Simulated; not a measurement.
**GeCl2 (model cell, started as fluorite): phonon inputs changed**

Wanted: the effect of changed and faulty phonon settings on GeCl2 (model cell, started as fluorite).

Main program and level: unnamed code; DFT PBEsol, scalar-relativistic, plane waves, PAW.

The structure was built from a prototype and need not be the compound's stable phase.

**1. Starting point**

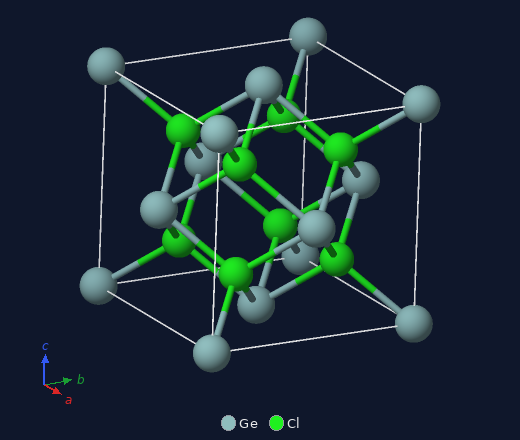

The starting structure, seen slightly off an axis (germanium teal, chlorine green). This picture shows the conventional cell, with its axes. Some periodic images of atoms are drawn too.

**2. Modes at Γ**

The cell comes from relaxations at this level that are not shown. The zone centre comes first: it holds the modes that light can see, as far as symmetry allows. The response to a homogeneous field gives the Born charges and the dielectric tensor, and its change with displacement the Raman tensors.

The input, input.yaml:

```yaml
crystal:
  lattice:
    - [0.0, 3.2449479433, 3.2449479433]
    - [3.2449479433, 0.0, 3.2449479433]
    - [3.2449479433, 3.2449479433, 0.0]
  atoms:
    - { symbol: Ge, position: [0.0, 0.0, 0.0] }
    - { symbol: Cl, position: [0.25, 0.25, 0.25] }
    - { symbol: Cl, position: [0.75, 0.75, 0.75] }
kpoints:
  mp_grid: { grid: [8, 8, 8] }
hamiltonian:
  xc: pbesol
scf:
  occupations: { method: fixed }
output:
  eigenvalues: true
phonons:
  method: dfpt
  dielectric: true
  rigid_motions: translations
  raman: true
```

Launch:

```
$ dft run input.yaml --threads 4 --pin off --max-ram 7168MiB --backend cpu --events-out ev --progress --plain --runs-dir out
```

Numbers of over 12 decimals in the logs are rounded to 6 here.

The log of the run:

```text
Engine: dft, aarch64-unknown-linux-gnu
Pseudopotentials: kind: paw
Pseudopotential: Ge, paw, valence charge 14, recommended cutoff 420 eV (normal), Ge.paw
Pseudopotential: Cl, paw, valence charge 7, recommended cutoff 420 eV (normal), Cl.paw
Functional definition: PBEsol
  exchange = pbesol_x
  correlation = pbesol_c
Crystal: 3 atoms, lattice volume = 68.337 Å³
Basis set: ecut = 420 eV, 1363 PW (Γ), exchange–correlation on 64×64×64 points (8 copies of the dense FFT grid, shifted against one another)
Bands: 18, of which v1, the nominal top of the filled ones, is band 14 counted from 1 (13 counted from 0)
Symmetry: 48 space group operations
k-points: 95 of 512 (irreducible under 4 space group operations, time reversal used)
Non-local potential: Ge, projectors of the file, l = 0: 2, l = 1: 2, l = 2: 3, l = 3: 1
Non-local potential: Cl, projectors of the file, l = 0: 2, l = 1: 2, l = 2: 2
PAW form: soft (Blöchl's): semilocal exchange-correlation on the pseudo side does not see the compensation charge
PAW frozen core: Ge, regenerated for the run's functional, and the local potential with it (the file was generated under x = pbe(κ = 0.804, μ = 0.219515), c = pbe(β = 0.066725))
PAW frozen core: Cl, regenerated for the run's functional, and the local potential with it (the file was generated under x = pbe(κ = 0.804, μ = 0.219515), c = pbe(β = 0.066725))
PAW one-centre angular grid: Ge, 590 points (default); XC on 64 Gauss nodes
PAW one-centre angular grid: Cl, 110 points (default); XC on 64 Gauss nodes
Initial density: superposition of atomic densities (neutral atoms: chi_scale 0, normalization atom), corrected by the library's trained network
Initial wavefunctions: pseudopotential atomic-orbital guess
Functional: x = pbesol(κ = 0.804, μ = 0.123457), c = pbesol(β = 0.046)
SCF iter   1: F=—  HF=-6377.050453 eV  |F-HF|=—  |Δ(HF+E_count)|=         —  Δρ=4.13e-3  dr2=1.75e-2  ethr=1.77e-3  ⟨swp⟩=4.1  Hψ=7100  notcnv=0  defer=95
preconditioner: auto → none  [insulator: Δε(μ)=2.342 eV  Ē_g=17.037 eV  n_scr=14 (ndim 8)  ℏωp=23.8 eV  f_vac=0.084  ε∞_Penn≈2.9]
SCF iter   2: F=—  HF=-6377.044646 eV  |F-HF|=—  |Δ(HF+E_count)|=   5.81e-3  Δρ=1.37e-3  dr2=1.33e-3  ethr=6.25e-5  ⟨swp⟩=2.2  Hψ=3467  notcnv=0  defer=172
SCF iter   3: F=—  HF=-6377.044469 eV  |F-HF|=—  |Δ(HF+E_count)|=   1.78e-4  Δρ=6.40e-4  dr2=1.55e-4  ethr=4.75e-6  ⟨swp⟩=3.0  Hψ=3241  notcnv=0  defer=179
SCF iter   4: F=—  HF=-6377.044608 eV  |F-HF|=—  |Δ(HF+E_count)|=   1.40e-4  Δρ=1.68e-4  dr2=1.15e-5  ethr=5.54e-7  ⟨swp⟩=2.2  Hψ=2539  notcnv=0  defer=115
SCF iter   5: F=—  HF=-6377.044624 eV  |F-HF|=—  |Δ(HF+E_count)|=   1.58e-5  Δρ=2.05e-5  dr2=1.48e-7  ethr=4.11e-8  ⟨swp⟩=2.0  Hψ=2991  notcnv=0  defer=79
SCF iter   6: F=—  HF=-6377.044625 eV  |F-HF|=—  |Δ(HF+E_count)|=   1.42e-6  Δρ=3.40e-6  dr2=5.97e-9  ethr=5.29e-10  ⟨swp⟩=2.0  Hψ=2533  notcnv=0
SCF iter   7: F=-6377.044625 eV  HF=-6377.044625 eV  |F-HF|=5.02e-10  |Δ(HF+E_count)|=   4.96e-8  Δρ=2.78e-7  dr2=6.37e-11  ethr=1.00e-12  ⟨swp⟩=7.1  Hψ=11287  notcnv=0
SCF 1 converged in 7 iterations: F = -6377.044625 eV  dr2 = 6.37e-11
  greatest PAW one-centre occupation: 0.998 electrons in one spin orbital (limit 2), on the Ge atom at site 0 (counted from 0), in its partial waves of l = 2
DFPT response loops at Γ: preconditioner auto → none (the input reference at scf.mixing.eps_inf says where Resta's filter doesn't serve); β = 0.50; Broyden in place of MSR1
── the response to a field inside a basis, on 8×8×8 k-points: an SCF that follows is theirs, and a resumed run solves both again ──
Bands: 15, of which v1, the nominal top of the filled ones, is band 14 counted from 1 (13 counted from 0)
k-points: 60
Initial density: handed on by an earlier stage of this run
Initial wavefunctions: pseudopotential atomic-orbital guess (no wavefunctions were taken with the density)
Eigensolver: Dense (60 Hₖ)
SCF iter   1: F=—  HF=-6377.040025 eV  |F-HF|=—  |Δ(HF+E_count)|=         —  Δρ=1.12e-4  dr2=1.85e-6  ethr=1.00e-1
preconditioner: auto → none  [insulator: Δε(μ)=2.500 eV  Ē_g=15.548 eV  n_scr=14 (ndim 8)  ℏωp=23.8 eV  f_vac=0.077  ε∞_Penn≈3.3]
SCF iter   2: F=—  HF=-6377.040024 eV  |F-HF|=—  |Δ(HF+E_count)|=   6.14e-7  Δρ=7.39e-5  dr2=1.26e-6  ethr=6.62e-9
SCF iter   3: F=—  HF=-6377.040025 eV  |F-HF|=—  |Δ(HF+E_count)|=   4.98e-7  Δρ=1.84e-5  dr2=1.44e-7  ethr=4.49e-9
SCF iter   4: F=—  HF=-6377.040025 eV  |F-HF|=—  |Δ(HF+E_count)|=   3.49e-8  Δρ=4.83e-6  dr2=2.10e-8  ethr=5.15e-10
SCF iter   5: F=—  HF=-6377.040025 eV  |F-HF|=—  |Δ(HF+E_count)|=   4.38e-9  Δρ=1.11e-6  dr2=5.40e-10  ethr=7.48e-11
SCF iter   6: F=-6377.040025 eV  HF=-6377.040025 eV  |F-HF|=3.64e-12  |Δ(HF+E_count)|=  6.91e-11  Δρ=1.45e-7  dr2=8.47e-12  ethr=1.93e-12
SCF 1 converged in 6 iterations: F = -6377.040025 eV  dr2 = 8.47e-12
DFPT response loops at Γ: mixed as the last ones told, above
DFPT response loops at Γ: mixed as the last ones told, above
SCF converged after 7 iterations
Free energy (F): -6377.044625 eV
Harris-Foulkes:  -6377.044625 eV  (|F-HF|=5.02e-10)
Internal energy: -6377.044625 eV  (E = F + TS)
E sigma→0 (E₀):  -6377.044625 eV
Fermi energy:    4.340528 eV
--- Per-component energies (eV) ---
  E_band       = -213.437741
  E_kinetic    = 428.962932
  E_local      = -3035.208546  (includes V_loc(G=0)·N_el)
  E_nonlocal   = 470.652622
  E_hartree    = 1259.978244
  E_xc         = -285.711168
  E_vxc        = -305.593112  (∫ρ·V_xc dr)
  E_paw        = -3254.170457  (= ΣΔE_a)
  E_vpaw       = -292.208494  (= ΣTr[D̂ρ^β])
  E_aug_tail   = 0.000428  (compensation charges beyond the density's cutoff)
  E_ewald      = -1962.623480
  E_core_change = 1.074800  (= ΣΔE_core)
  E_smearing   = -0.000000  (= −TS)
  E_closure    = 0.000000  (closes the sum)
  Σ components = -6377.044625   (vs F -6377.044625, Δ=0.00e0)
--- Band table (eV; the first three rows and the last of 95) ---
  k-point 0: bands = [... 10 lower, 1.4563, 2.7795, 2.7795, 2.7795, 7.0216, 7.0216, 7.0216, 12.2606]
  k-point 1: bands = [... 10 lower, 1.4375, 2.6941, 2.6941, 3.2715, 7.1423, 7.2034, 7.2034, 12.5207]
  k-point 2: bands = [... 10 lower, 1.4080, 2.4796, 2.4796, 3.9132, 7.6927, 7.6927, 7.7331, 13.1713]
  k-point 94: bands = [... 10 lower, 1.5718, 3.5171, 3.8201, 3.9084, 8.7548, 8.7548, 8.8533, 12.2713]
--- Phonons (Γ-DFPT): 2 representative perturbations + reference, on 95 of 512 k-points (Σ response iterations 7) ---
  k mesh reduced under 4 symmetry operations, with k and −k counted as one. Each operation leaves every solved perturbation unchanged. A smaller set is not considered because the run solves the response to a homogeneous field
  ASR residual: 7.085e-5 → 0.000e0 eV/Å²; symmetrization residual: 3.339e-6 eV/Å²
  ASR residual per site (eV/Å²): 7.08e-5 1.95e-5 1.95e-5
  Γ frequencies (cm⁻¹): -57.92 -57.92 -57.92 0.00 0.00 0.00 197.67 197.67 197.67
  ε∞ (high-frequency dielectric tensor):
        6.169682     0.000000    -0.000000
        0.000000     6.169682     0.000000
       -0.000000     0.000000     6.169682
  softest optical mode at Γ: -57.92 cm⁻¹; the repairs (sum rule, projections) moved no ω² at Γ by more than (0.70 cm⁻¹)²
  Born effective charges Z* (e; rows j = field, columns β = displacement):
    site 0:
         4.06172   -0.00000   -0.00000
        -0.00000    4.06172   -0.00000
        -0.00000   -0.00000    4.06172
    site 1:
        -2.03086    0.00000    0.00000
        -0.00000   -2.03086   -0.00000
        -0.00000   -0.00000   -2.03086
    site 2:
        -2.03086    0.00000   -0.00000
         0.00000   -2.03086    0.00000
         0.00000    0.00000   -2.03086
  Z* charge neutrality: 8.992e-4 e pre-enforcement
  solved inside a basis spanned on kpoints, on 8×8×8 k-points transformed towards the longest dipole: ε∞ is read to err by 1.6e-2, Z* by 1.5e-2 e (field_mesh: kpoints solves on kpoints); Z* is corrected for what the basis lacks
  Raman tensors (in the event stream and the table raman_tensors.tsv): an entry may err by 2.7e-2 Å², one of the second-order susceptibility by 2.0e-19 pm/V (basis, points and sum rule); their sum over the sites missed zero by 1.776e-15 Å² ahead of its enforcement
  optical modes at Γ without the LO–TO term, one row a degenerate level:
      ω (cm⁻¹)  modes    IR ((D/Å)²/amu)  static Raman (Å⁴/amu)  depolarisation
        -57.92      3            31.8262                 0.0000               —
        197.67      3             0.0000               210.9639           0.750
  optical modes at Γ + LO–TO along q̂ = [1.0000, 0.0000, 0.0000]:
      ω (cm⁻¹)  modes    IR ((D/Å)²/amu)  static Raman (Å⁴/amu)  depolarisation
        -57.92      2            21.2174                 0.0000               —
        197.67      3             0.0000               210.9639           0.750
        224.30      1            10.6087                 0.0000               —
  optical modes at Γ + LO–TO along q̂ = [0.0000, 1.0000, 0.0000]:
      ω (cm⁻¹)  modes    IR ((D/Å)²/amu)  static Raman (Å⁴/amu)  depolarisation
        -57.92      2            21.2174                 0.0000               —
        197.67      3             0.0000               210.9639           0.750
        224.30      1            10.6087                 0.0000               —
  optical modes at Γ + LO–TO along q̂ = [0.0000, 0.0000, 1.0000]:
      ω (cm⁻¹)  modes    IR ((D/Å)²/amu)  static Raman (Å⁴/amu)  depolarisation
        -57.92      2            21.2174                 0.0000               —
        197.67      3             0.0000               210.9639           0.750
        224.30      1            10.6087                 0.0000               —
```

Run time: 85 s. Hardware: 4 threads of Arm Neoverse V2, shared host; peak memory 1 GiB; 5.5 min of CPU time.

This step gave:

* gap on the k-mesh: 2.408 eV
* volume per atom: 22.78 Å³
* sum-rule residual before enforcement: 7.08e-5 eV/Å²
* miss of the charge sum rule: 8.99e-4 e
* estimated error of the dielectric tensor: 0.01625
* estimated error of the Born charges: 0.01492 e
* point group: m-3m
* highest optical mode at the zone centre (no LO-TO term): 197.7 cm⁻¹
* lowest optical zone-centre mode: -57.92 cm⁻¹
* mean high-frequency dielectric constant: 6.170
* largest Born charge (third of the trace): 4.062 e
* top of the zone-centre spectrum with the field: 224.3 cm⁻¹

Without the LO-TO term. Patterns of degenerate modes are one choice out of their space. Modes at Γ, with each element's share of the kinetic energy (negative means imaginary):

```tsv
mode	frequency (cm⁻¹)	symmetry	Ge %	Cl %
1	-57.9	T1u	49	51
2	-57.9	T1u	49	51
3	-57.9	T1u	49	51
4	0.0	acoustic	51	49
5	0.0	acoustic	51	49
6	0.0	acoustic	51	49
7	197.7	T2g	0	100
8	197.7	T2g	0	100
9	197.7	T2g	0	100
```

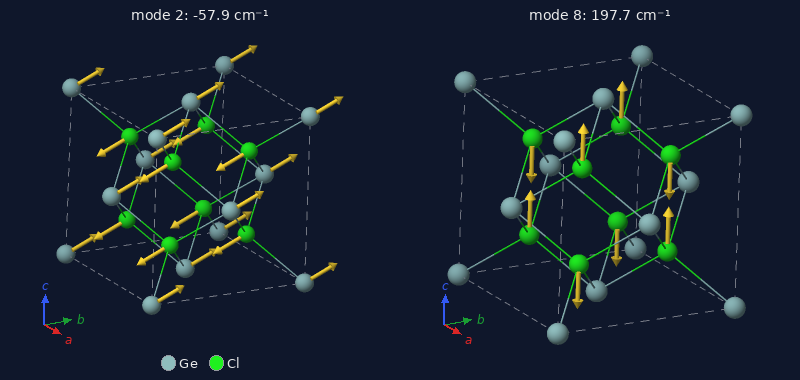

Displacement patterns of modes 2 and 8 at Γ; arrows are exaggerated. Some periodic images of atoms are drawn too.

Before it was imposed, the acoustic sum rule was missed by 7.1e-5 eV/Å² and the charge sum rule by 9.0e-4 e. Small misses are needed for a sound result but don't prove that mesh and cutoff are converged. The lowest optical mode is imaginary, 57.9i cm⁻¹, so the energy falls along it.

**3. Phonons on a q mesh**

Stability and thermal properties need the whole zone. Linear response on a 4×4×4 q mesh gives force constants as far as a supercell of that size would, and the tensors from the zone-centre run are typed in so that the long-range dipole term is interpolated apart.

input.yaml, the sections that differ from step 2:

```yaml
phonons:
  method: dfpt
  qmesh: [4, 4, 4]
  temperatures: { t_max: 1000, t_step: 50 }
  qpath:
    path:
      - [[0.0, 0.0, 0.0], [0.5, 0.0, 0.5], [0.625, 0.25, 0.625]]
      - [[0.375, 0.375, 0.75], [0.0, 0.0, 0.0], [0.5, 0.5, 0.5], [0.5, 0.25, 0.75], [0.5, 0.0, 0.5]]
    npoints: 10
  non_analytic_term:
    high_frequency_dielectric_tensor: [[6.1697, 0.0, 0.0], [0.0, 6.1697, 0.0], [0.0, 0.0, 6.1697]]
    born_effective_charges:
      - { species: Ge, tensor: [[4.0617, 0.0, 0.0], [0.0, 4.0617, 0.0], [0.0, 0.0, 4.0617]] }
      - { species: Cl, tensor: [[-2.0309, 0.0, 0.0], [0.0, -2.0309, 0.0], [0.0, 0.0, -2.0309]] }
      - { species: Cl, tensor: [[-2.0309, 0.0, 0.0], [0.0, -2.0309, 0.0], [0.0, 0.0, -2.0309]] }
    source: "zone-centre run at this cell"
# crystal, kpoints, hamiltonian, scf, output: as in step 2
```

The log of the run:

```text
Warning: phonons: the dynamical matrix that this run interpolates holds no multipole term above the dipole-dipole one, and a site of this crystal is no centre of inversion, so its interpolated transverse optical and acoustic branches and sound speeds can stay off near Gamma, and the density of states and the thermodynamics with them. What a run solves at a wave vector of phonons.qpoints, Gamma apart, where the deck admits one, is free of this, and under fd what a larger phonons.supercell samples
[...]
Crystal: 3 atoms, lattice volume = 68.337 Å³
Basis set: ecut = 420 eV, 1363 PW (Γ), exchange–correlation on 64×64×64 points (8 copies of the dense FFT grid, shifted against one another)
Bands: 18, of which v1, the nominal top of the filled ones, is band 14 counted from 1 (13 counted from 0)
Symmetry: 48 space group operations
k-points: 29 of 512
[...]
SCF iter   1: F=—  HF=-6377.050437 eV  |F-HF|=—  |Δ(HF+E_count)|=         —  Δρ=4.15e-3  dr2=1.77e-2  ethr=1.77e-3  ⟨swp⟩=4.2  Hψ=2157  notcnv=0  defer=30
[...]
SCF iter   8: F=-6377.044625 eV  HF=-6377.044625 eV  |F-HF|=3.64e-12  |Δ(HF+E_count)|=  6.67e-10  Δρ=2.87e-8  dr2=6.65e-13  ethr=1.00e-12  ⟨swp⟩=9.2  Hψ=3124  notcnv=0
SCF 1 converged in 8 iterations: F = -6377.044625 eV  dr2 = 6.65e-13
  Residual-converged pass: ⟨swp⟩=1.1  Hψ=641  notcnv=0  max |occ|·‖R‖ = 6.9e-9 eV (tolerance 1.0e-8 eV)  dr2=6.65e-13  dr2_onsite=9.24e-14  max |Δocc| = 0.0e0
[...]
NSCF: frozen V_eff on 29 k-points
[...]
DFPT response loops at q = (0, 0, 0) (fractional): preconditioner auto → none (the input reference at scf.mixing.eps_inf says where Resta's filter doesn't serve); β = 0.50; Broyden in place of MSR1
[...]
SCF converged after 8 iterations
Free energy (F): -6377.044625 eV
[...]
Internal energy: -6377.044625 eV  (E = F + TS)
E sigma→0 (E₀):  -6377.044625 eV
Fermi energy:    4.340526 eV
[...]
--- Band table (eV; the first three rows and the last of 29) ---
  k-point 0: bands = [... 10 lower, 1.4563, 2.7795, 2.7795, 2.7795, 7.0216, 7.0216, 7.0216, 12.2606]
  k-point 1: bands = [... 10 lower, 1.4375, 2.6941, 2.6941, 3.2715, 7.1423, 7.2034, 7.2034, 12.5207]
  k-point 2: bands = [... 10 lower, 1.4080, 2.4796, 2.4796, 3.9132, 7.6927, 7.6927, 7.7331, 13.1713]
  k-point 28: bands = [... 10 lower, 1.5718, 3.5171, 3.8201, 3.9084, 8.7548, 8.7548, 8.8533, 12.2713]
--- Phonons (Γ-DFPT): 2 representative perturbations + reference (Σ response iterations 7) ---
  ASR residual: 3.256e-5 → 0.000e0 eV/Å²; symmetrization residual: 2.572e-6 eV/Å²
  ASR residual per site (eV/Å²): 1.89e-5 3.26e-5 3.26e-5
  Γ frequencies (cm⁻¹): -57.92 -57.92 -57.92 0.00 0.00 0.00 197.67 197.67 197.67
--- Phonons (arbitrary-q DFPT): 8 irreducible q on the 4×4×4 mesh ---
  q = [0.0000, 0.0000, 0.0000] (star 1, of the zone-centre solve; hermiticity 1.94e-6, symmetrization 5.32e-12): -57.92 -57.92 -57.92 -0.00 0.00 0.00 197.67 197.67 197.67
  q = [0.0000, 0.0000, 0.2500] (star 8, 2 solved perturbations on 288 of 512 k-point pairs; hermiticity 7.99e-7, symmetrization 5.76e-12): -62.03 -62.03 70.59 70.59 79.02 172.61 184.74 184.74 209.42
[...]
q = [0.0000, 0.2500, 0.2500] (star 6, 4 solved perturbations in 528 linear systems a pass and spin channel, the states on 164 of 512 k-point pairs; hermiticity 6.01e-7, symmetrization 7.70e-13): -78.61 -78.61 28.10 28.10 123.14 143.31 185.60 185.60 228.26
[...]
sum rule: each row above includes the acoustic sum rule's correction from the zone centre's row sums; it moved no ω² by more than (0.50 cm⁻¹)²
  mesh force constants: q→R imaginary residual 9.32e-18; ASR residual 3.256e-5 → 0.000e0 eV/Å²; symmetrization residual 3.109e-15 eV/Å²
  interpolated dispersion: 63 rows × 9 modes
  density of states and harmonic sums: on the 20×20×20 q-mesh, interpolated from the force constants of a 4×4×4 supercell (with the dipole–dipole term of supplied tensors)
  largest difference from the sums on the solved wave vectors: F 1.41e-2 eV, S 1.89e-5 and C_V 4.75e-6 eV/K
  zero-point energy: 0.057841 eV/cell   skipped modes (ω ≤ 0): 534, of them read as no rigid motion or as one in doubt: 531 (2.054e0 modes/cell left out, lowest -82.60 cm⁻¹)   left out of the sums: 2.28e-1 of the cell's modes: C_V's classical limit lies that fraction below 3 k_B per atom; for a crystal, a wire or a layer, F and S can be off by more, and a phonons.interpolated_qmesh denser along its periods is the remedy for the sampling
```

The job ended after 2.1 min (4 threads; peak memory 1.6 GiB; 8.1 min of CPU time).

Numbers from this step:

- sum-rule residual before enforcement: 3.26e-5 eV/Å²
- lowest frequency on the path: -82.60 cm⁻¹
- highest frequency on the path or at a solved wavevector: 233.7 cm⁻¹
- lowest mode on the q mesh (acoustic modes at Γ apart): -78.61 cm⁻¹

Frequencies (cm⁻¹) solved at each irreducible wavevector; negative means imaginary. Frequencies by wavevector, by row:

```tsv
q in reciprocal lattice units	star	mode 1	mode 2	mode 3	mode 4	mode 5	mode 6	mode 7	mode 8	mode 9
0 0 0	1	-57.9	-57.9	-57.9	0	0	0	197.7	197.7	197.7
0 0 0.25	8	-62	-62	70.6	70.6	79	172.6	184.7	184.7	209.4
0 0 -0.5	4	-72.2	-72.2	87.7	112.2	112.2	162.7	164.9	164.9	187.2
0 0.25 0.25	6	-78.6	-78.6	28.1	28.1	123.1	143.3	185.6	185.6	228.3
0 0.25 -0.5	24	-76.2	-61.8	59.7	85.8	88	138.9	165.7	173.7	220.8
0 0.25 -0.25	12	-76.4	-64.4	47.1	106.3	126.9	134	153	182.2	213.3
0 -0.5 -0.5	3	-78.3	-78.3	-61	44.5	44.5	166.2	167.3	167.3	233.7
0.25 -0.5 -0.25	6	-73.4	-37.4	19.9	87.7	87.7	137	137	180.5	227.7
```

Symmetry leaves 8 wavevectors to solve. The lowest mode among them, the acoustic zeros apart, lies at q = (0, 0.25, 0.25) and is imaginary, 78.6i cm⁻¹, so the energy falls along it. Between them the interpolated path dips to 83i cm⁻¹.

**4. Test: a path without a q mesh**

The change under test: a path without a q mesh. Against the base run the input also has no typed dielectric and Born tensors and a cap on SCF iterations.

input.yaml, the sections that differ from step 3:

```yaml
scf:
  occupations: { method: fixed }
  max_iter: 90
phonons:
  method: dfpt
  qpath: { path: [[0, 0, 0], [0.5, 0, 0]], npoints: 10 }
# crystal, kpoints, hamiltonian, output: as in step 3
```

The log of the run:

```text
Error: invalid value for `phonons.qpath`: set with method: dfpt but no qmesh — the dispersion is interpolated from the force constants that qmesh's solves give; without qmesh the run has at most the zone centre's force constants, and it interpolates nothing from them; set qmesh ([4, 4, 4], say), the mesh of wave vectors that is solved, alongside qpath
```

Run time: 0.02 s. Hardware: 4 threads; peak memory 0.031 GiB.

The input was rejected at the start.

The program's message: “Error: invalid value for `phonons.qpath`: set with method: dfpt but no qmesh — the dispersion is interpolated from the force constants that qmesh's solves give; without qmesh the run has at most the z …”

The fault put into the input: a path without a q mesh.

[end of part 1 of 2]

[Logs are printed without paths, hosts, clocks, repeated set-up lines and the standing remarks that a program may print on its own settings, such as how far it seeks lower states.]

[Hosts, paths, dates, database ids (printed as entryN), source tags and the programs' standing remarks are cut or masked in the printed files.]
